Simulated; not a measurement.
# Simulated STM of Rh(110)-(2x1)-Te, shortbridge site, part 3 of 3

Aim: Tersoff-Hamann images and vacuum spectra of Rh(110)-(2x1)-Te, shortbridge site.

Plane-wave DFT, PBEsol, built-in PAW (the session's first sound run).

So far, work function, upper face (eV): step 2 (relaxing the slab, PBEsol) 4.67; step 3 (images and spectra, PBEsol) 4.66; step 4 (another functional: hamiltonian.xc = "r2scan") 4.75.

### 5. Another functional: hamiltonian.xc = "rpbe"

This step: plane-wave DFT, RPBE, built-in PAW; Tersoff-Hamann images, but for the change named below.

The geometry is kept and the functional is RPBE; other changes against the main runs: but for the change named below files.

File input.yaml:

```yaml
crystal:
  lattice:
    - [3.8, 0.0, 0.0]
    - [0.0, 5.374011537, 0.0]
    - [0.0, 0.0, 24.8936543688]
  atoms:
    - { symbol: Rh, position: [0.0, 0.0, 0.3414524792] }
    - { symbol: Rh, position: [0.0, 0.5, 0.3414524792] }
    - { symbol: Rh, position: [0.5, 0.25, 0.3954221722] }
    - { symbol: Rh, position: [0.5, 0.75, 0.3954221722] }
    - { symbol: Rh, position: [0.0, 0.0011617808, 0.4469916779] }
    - { symbol: Rh, position: [0.0, 0.4988382192, 0.4469916779] }
    - { symbol: Rh, position: [0.5, 0.25, 0.5024130766] }
    - { symbol: Rh, position: [0.5, 0.75, 0.5037974931] }
    - { symbol: Rh, position: [0.0, -0.0083952157, 0.5524673251] }
    - { symbol: Rh, position: [0.0, 0.5083952157, 0.5524673251] }
    - { symbol: Te, position: [0.0, 0.25, 0.6358844003] }
kpoints:
  mp_grid: { grid: [16, 12, 1] }
hamiltonian:
  xc: rpbe
scf:
  occupations: { method: fermi_dirac, width: 0.05 }
  convergence: { dr2_threshold: 1.0e-09 }
  n_extra_bands: 23
efield:
  axis: 3
  dipole_correction: true
  ramp_position: 0.97
  ramp_width: 0.06
output:
  band_densities: [{ e_range: [-0.5, 0] }, { e_range: [0, 0.5] }]
  write_potential: true
  write_density: true
  volumetric_format: npy
```

On the command line:

```console
$ dft run input.yaml --threads 4 --pin off --max-ram 6144MiB --backend cpu --events-out ev --progress --plain --runs-dir out
```

Numbers of over 12 decimals in the logs are rounded to 6 here.

Log:

```text
[...]
Crystal: 11 atoms, lattice volume = 508.359 Å³
Basis set: ecut = 420 eV, 9859 PW (Γ)
Bands: 116, of which v1, the nominal top of the filled ones, is band 93 counted from 1 (92 counted from 0)
Symmetry: 4 space group operations
[...]
k-points: 63 of 192
[...]
SCF iter   1: F=—  HF=-71088.425199 eV  |F-HF|=—  |Δ(HF+E_count)|=         —  Δρ=1.05e-2  dr2=5.66e0  ethr=1.77e-3  p=0.044 e·Å  D=1.57e-2 V/Å  ΔV_dip=-0.39 eV  dr2_dipole=2.13e0  V_vac-E_F(+/−)=4.06/4.45 eV  ⟨swp⟩=8.1  Hψ=31502  notcnv=0  defer=268
[...]
SCF iter  12: F=-71088.336679 eV  HF=-71088.336679 eV  |F-HF|=1.54e-9  |Δ(HF+E_count)|=   7.84e-9  Δρ=2.03e-7  dr2=3.02e-10  ethr=1.00e-12  p=-0.008 e·Å  D=-2.81e-3 V/Å  ΔV_dip=0.07 eV  dr2_dipole=2.34e-13  V_vac-E_F(+/−)=4.52/4.45 eV  ⟨swp⟩=14.3  Hψ=29925  notcnv=0
SCF 1 converged in 12 iterations: F = -71088.336679 eV  dr2 = 3.02e-10
[...]
SCF converged after 12 iterations
Free energy (F): -71088.336679 eV
[...]
Internal energy: -71088.201912 eV  (E = F + TS)
E sigma→0 (E₀):  -71088.269295 eV
Entropy (-TS):   -0.134768 eV (-12.252 meV/atom)
Fermi energy:    3.630381 eV
Dipole field:    D = -0.002813 V/Å  (p = -0.007902 e·Å, saw-weighted, corrected)
Work function:   Φ+ = 4.5182 eV   Φ− = 4.4482 eV
[...]
--- Band table (eV; the first three rows and the last of 63) ---
  k-point 0: bands = [... 89 lower, 3.4312, 3.5800, 3.6476, 3.7987, 3.9569, 4.0215, 4.2134, 4.2516, ... 19 higher]
  k-point 1: bands = [... 89 lower, 3.4166, 3.5948, 3.6466, 3.8117, 3.9236, 4.1025, 4.1793, 4.2332, ... 19 higher]
  k-point 2: bands = [... 89 lower, 3.3963, 3.6144, 3.6611, 3.7916, 3.8781, 4.0380, 4.0842, 4.2665, ... 19 higher]
  k-point 62: bands = [... 89 lower, 2.7177, 2.8957, 2.9456, 3.2106, 3.3000, 3.4311, 3.4827, 3.7238, ... 19 higher]
--- Band densities, each state counted as filled ---
  window                                       electrons  max residual (eV)  cut levels
  e_range: [-0.5, 0]                            9.510417             3.5e-6           0
  e_range: [0, 0.5]                             8.645833             8.7e-5           0
```

Wall time 3 min (4 threads of Arm Neoverse V1, shared host); peak memory 3.9 GiB.

Numbers from this step:

- energy at zero smearing: -71088.2693 eV
- work function, upper face: 4.518 eV
- work function, lower face: 4.448 eV
- dipole along the normal: -0.007902 e·Å
- decay constant at -0.5 V: 1.248 Å⁻¹
- decay constant at +0.5 V: 1.135 Å⁻¹
- step between the vacuum levels: 0.07002 eV

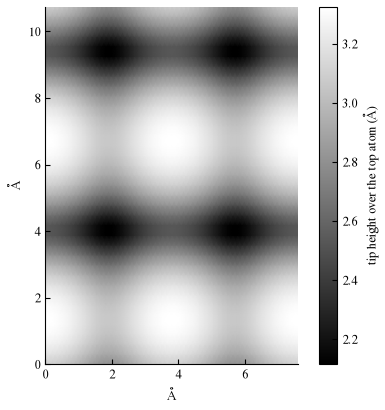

Tip height over the top atom over a1 and a2. Constant current at the density 5.227e-05 e/Å^3, sample bias -0.5 V. The cell is repeated, with its origin at the lower left corner.

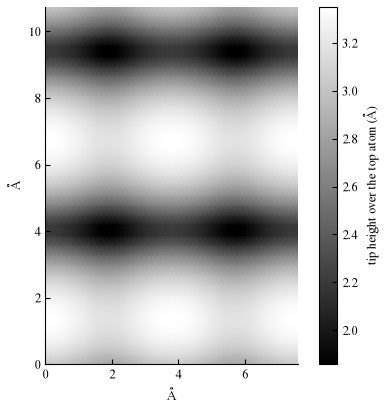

Tip height over the top atom over a1 and a2. Constant current at the density 1.048e-04 e/Å^3, sample bias +0.5 V. The cell is repeated, with its origin at the lower left corner.

The work function comes to 4.52 eV, -0.14 eV from the first level.

### 6. The same run with other settings

This step: plane-wave DFT, PBEsol, built-in PAW; Tersoff-Hamann images.

A run with a changed input: it repeats the earlier run that gave the images with kpoints.mp_grid.grid from [16, 12, 1] to [4, 3, 1]; its output block differs too.

Edit input.yaml of step 5 so:

```diff
@@ -18,5 +18,5 @@
 kpoints:
-  mp_grid: { grid: [16, 12, 1] }
+  mp_grid: { grid: [4, 3, 1] }
 hamiltonian:
-  xc: rpbe
+  xc: pbesol
 scf:
```

Log:

```text
[...]
Crystal: 11 atoms, lattice volume = 508.359 Å³
Basis set: ecut = 420 eV, 9859 PW (Γ)
Bands: 116, of which v1, the nominal top of the filled ones, is band 93 counted from 1 (92 counted from 0)
Symmetry: 4 space group operations
[...]
k-points: 6 of 12
[...]
SCF iter   1: F=—  HF=-70283.336522 eV  |F-HF|=—  |Δ(HF+E_count)|=         —  Δρ=1.39e-2  dr2=8.51e0  ethr=1.77e-3  p=0.044 e·Å  D=1.57e-2 V/Å  ΔV_dip=-0.39 eV  dr2_dipole=3.01e0  V_vac-E_F(+/−)=4.19/4.58 eV  ⟨swp⟩=8.7  Hψ=3116  notcnv=0  defer=16
[...]
SCF iter  14: F=-70283.143136 eV  HF=-70283.143136 eV  |F-HF|=6.84e-10  |Δ(HF+E_count)|=   8.50e-9  Δρ=2.90e-7  dr2=8.43e-10  ethr=1.00e-12  p=0.008 e·Å  D=2.84e-3 V/Å  ΔV_dip=-0.07 eV  dr2_dipole=4.07e-11  V_vac-E_F(+/−)=4.72/4.79 eV  ⟨swp⟩=16.0  Hψ=2468  notcnv=0
SCF 1 converged in 14 iterations: F = -70283.143136 eV  dr2 = 8.43e-10
[...]
SCF converged after 14 iterations
Free energy (F): -70283.143136 eV
[...]
Internal energy: -70282.986599 eV  (E = F + TS)
E sigma→0 (E₀):  -70283.064868 eV
Entropy (-TS):   -0.156537 eV (-14.231 meV/atom)
Fermi energy:    3.354003 eV
Dipole field:    D = 0.002834 V/Å  (p = 0.007963 e·Å, saw-weighted, corrected)
Work function:   Φ+ = 4.7163 eV   Φ− = 4.7869 eV
[...]
--- Band table (eV; the first three rows and the last of 6) ---
  k-point 0: bands = [... 89 lower, 3.1892, 3.3438, 3.3908, 3.5563, 3.7365, 3.7786, 3.9793, 4.0105, ... 19 higher]
  k-point 1: bands = [... 89 lower, 2.9557, 2.9840, 3.1411, 3.3072, 3.4996, 3.6178, 3.6661, 3.7006, ... 19 higher]
  k-point 2: bands = [... 89 lower, 3.0288, 3.1860, 3.2989, 3.4674, 3.5591, 3.5888, 3.7119, 3.9699, ... 19 higher]
  k-point 5: bands = [... 89 lower, 2.6351, 2.8032, 2.8506, 2.9838, 3.1969, 3.3194, 3.3427, 3.5239, ... 19 higher]
--- Band densities, each state counted as filled ---
  window                                       electrons  max residual (eV)  cut levels
  e_range: [-0.5, 0]                            9.833333             4.8e-6           0
  e_range: [0, 0.5]                             8.500000             3.0e-5           0
```

Wall time 16 s (4 threads); peak memory 1.4 GiB.

```csv
quantity,this run,earlier run,difference
"work function, upper face (eV)",4.716,4.660,0.056
"work function, lower face (eV)",4.787,4.740,0.047
dipole along the normal (e·Å),0.007963,0.008997,-0.0010
decay constant at -0.5 V (Å⁻¹),1.275,1.274,9.8e-4
"corrugation at -0.5 V, setpoint from 3 Å (Å)",1.303,1.240,0.064
decay constant at +0.5 V (Å⁻¹),1.193,1.164,0.029
"corrugation at +0.5 V, setpoint from 3 Å (Å)",1.421,1.513,-0.092
```

What moves beyond 0.01 in its unit (for the dipole 0.5 % and 5e-5 e·Å, for corrugations under 0.1 Å a tenth of their size): dipole along the normal (-0.00103 e·Å), corrugation at +0.5 V, setpoint from 3 Å (-0.0918 Å), corrugation at -0.5 V, setpoint from 3 Å (+0.0637 Å), work function, upper face (+0.0559 eV) and work function, lower face (+0.0468 eV), among others.

The change shows in the results, which are not taken further.

### 7. The same run with other settings

Another changed input: it repeats the earlier run that gave the images with efield.dipole_correction from true to false and efield.amplitude to 0.1; its output block differs too.

Edit input.yaml of step 6 so:

```diff
@@ -18,3 +18,3 @@
 kpoints:
-  mp_grid: { grid: [4, 3, 1] }
+  mp_grid: { grid: [16, 12, 1] }
 hamiltonian:
@@ -27,5 +27,6 @@
   axis: 3
-  dipole_correction: true
+  dipole_correction: false
   ramp_position: 0.97
   ramp_width: 0.06
+  amplitude: 0.1
 output:
```

Log:

```text
[...]
Crystal: 11 atoms, lattice volume = 508.359 Å³
Basis set: ecut = 420 eV, 9859 PW (Γ)
Bands: 116, of which v1, the nominal top of the filled ones, is band 93 counted from 1 (92 counted from 0)
Symmetry: 4 space group operations
[...]
k-points: 63 of 192
[...]
SCF iter   1: F=—  HF=-70283.519399 eV  |F-HF|=—  |Δ(HF+E_count)|=         —  Δρ=2.00e-2  dr2=2.18e1  ethr=1.77e-3  p=0.044 e·Å  V_vac-E_F(+/−)=5.59/3.36 eV  ⟨swp⟩=8.3  Hψ=32983  notcnv=0  defer=283
[...]
SCF iter  13: F=-70283.215427 eV  HF=-70283.215427 eV  |F-HF|=1.11e-9  |Δ(HF+E_count)|=   6.78e-9  Δρ=1.43e-7  dr2=1.51e-10  ethr=1.00e-12  p=0.201 e·Å  V_vac-E_F(+/−)=5.79/3.68 eV  ⟨swp⟩=15.1  Hψ=24745  notcnv=0
SCF 1 converged in 13 iterations: F = -70283.215427 eV  dr2 = 1.51e-10
[...]
SCF converged after 13 iterations
Free energy (F): -70283.215427 eV
[...]
Internal energy: -70283.080681 eV  (E = F + TS)
E sigma→0 (E₀):  -70283.148054 eV
Entropy (-TS):   -0.134745 eV (-12.250 meV/atom)
Fermi energy:    3.342979 eV
Dipole field:    D = 0.071673 V/Å  (p = 0.201357 e·Å, saw-weighted)
Work function:   not extracted (applied field tilts the vacuum); planar V_es + V_field profile in the machine report
[...]
--- Band table (eV; the first three rows and the last of 63) ---
  k-point 0: bands = [... 89 lower, 3.1504, 3.2891, 3.3535, 3.5029, 3.6858, 3.7374, 3.9408, 3.9711, ... 19 higher]
  k-point 1: bands = [... 89 lower, 3.1344, 3.3101, 3.3542, 3.5133, 3.6510, 3.8187, 3.9061, 3.9523, ... 19 higher]
  k-point 2: bands = [... 89 lower, 3.0938, 3.3374, 3.3717, 3.5021, 3.5887, 3.7610, 3.7993, 3.9831, ... 19 higher]
  k-point 62: bands = [... 89 lower, 2.4283, 2.6099, 2.6482, 2.9243, 3.0080, 3.1517, 3.2044, 3.4355, ... 19 higher]
--- Band densities, each state counted as filled ---
  window                                       electrons  max residual (eV)  cut levels
  e_range: [-0.5, 0]                            9.447917             3.6e-6           0
  e_range: [0, 0.5]                             8.697917             3.4e-4           0
```

It took 3.1 min on 4 threads; peak memory 3.9 GiB.

```csv
quantity,this run,earlier run,difference
dipole along the normal (e·Å),0.2014,0.008997,0.19
decay constant at -0.5 V (Å⁻¹),1.340,1.274,0.066
"corrugation at -0.5 V, setpoint from 3 Å (Å)",1.224,1.240,-0.015
decay constant at +0.5 V (Å⁻¹),1.235,1.164,0.072
"corrugation at +0.5 V, setpoint from 3 Å (Å)",1.462,1.513,-0.051
```

The applied field differs between the two, so the dipoles differ in any case.

With the dipole correction off, the periodic images add a field of their own to the typed one.

Besides the dipole, what moves beyond 0.01 in its unit (for the dipole 0.5 % and 5e-5 e·Å, for corrugations under 0.1 Å a tenth of their size): decay constant at +0.5 V (+0.0716 Å⁻¹), decay constant at -0.5 V (+0.0657 Å⁻¹), corrugation at +0.5 V, setpoint from 3 Å (-0.0508 Å) and corrugation at -0.5 V, setpoint from 3 Å (-0.0152 Å).

These numbers are not those of the isolated slab.

### 8. Summary of results

| Item | Value |
| --- | --- |
| work function | 4.66 eV |
| filled states, sample bias -0.1 V, setpoint the mean density at 3 Å | corrugation 1.2 Å, highest over Te |
| filled states, sample bias -0.1 V, setpoint the mean density at 4.5 Å | corrugation 0.51 Å, highest over Te |
| filled states, sample bias -0.5 V, setpoint the mean density at 3 Å | corrugation 1.2 Å, highest over Te |
| filled states, sample bias -0.5 V, setpoint the mean density at 4.5 Å | corrugation 0.62 Å, highest over Te |
| filled states, sample bias -1 V, setpoint the mean density at 3 Å | corrugation 1.3 Å, highest over Te |
| filled states, sample bias -1 V, setpoint the mean density at 4.5 Å | corrugation 0.62 Å, highest over Te |
| empty states, sample bias +0.1 V, setpoint the mean density at 4.5 Å | corrugation 0.63 Å, highest over Te |
| empty states, sample bias +0.5 V, setpoint the mean density at 3 Å | corrugation 1.5 Å, highest over Te |
| empty states, sample bias +0.5 V, setpoint the mean density at 4.5 Å | corrugation 0.63 Å, highest over Te |
| empty states, sample bias +1 V, setpoint the mean density at 3 Å | corrugation 1.3 Å, highest over Te |
| empty states, sample bias +1 V, setpoint the mean density at 4.5 Å | corrugation 0.59 Å, highest over Te |

In words: The bright spots lie over Te in the filled states and over Te in the empty states, with corrugations from 0.51 to 1.5 Å. Between 3 and 5 Å the density falls as exp(−2κz) with κ from 1.15 to 1.29 Å⁻¹, so the current drops by a factor of 10.0 to 13 per ångström. Windows of 0.1 eV or less hold few states of the mesh, so their images are sensitive to sampling. The Tersoff-Hamann model takes an s-wave tip and leaves out forces between tip and sample. The in-plane cell was held at the value typed in, not relaxed. Spin-orbit coupling is left out, which matters for the bands of elements this heavy.

[Logs are printed without paths, hosts, clocks, repeated set-up lines and the standing remarks that a program may print on its own settings, such as how far it seeks lower states.]

[Hosts, paths, dates, database ids (printed as entryN), source tags and the programs' standing remarks are cut or masked in the printed files.]
